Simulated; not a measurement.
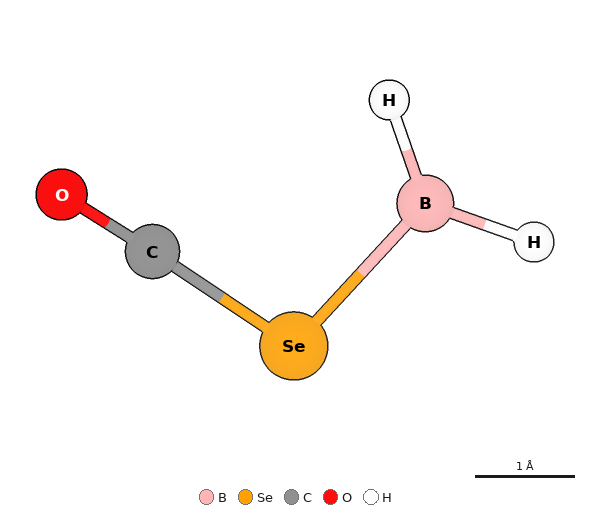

The picture comes from a calculation with the program.

Rendered structure (ball-and-stick style).

Charge +1, singlet.

Count the atoms of each element.

CH2BOSe(+), 6 atoms: 1 carbon, 2 hydrogen, 1 boron, 1 oxygen and 1 selenium.

How many atoms are distinct by symmetry?

6: 1 B, 1 Se, 1 C, 1 O, 1 H, 1 H.

The run behind this (6 atoms in its input) took 2.2 s of wall time on 2 threads of AMD EPYC 9R45. The host was shared, and the program was a development build.
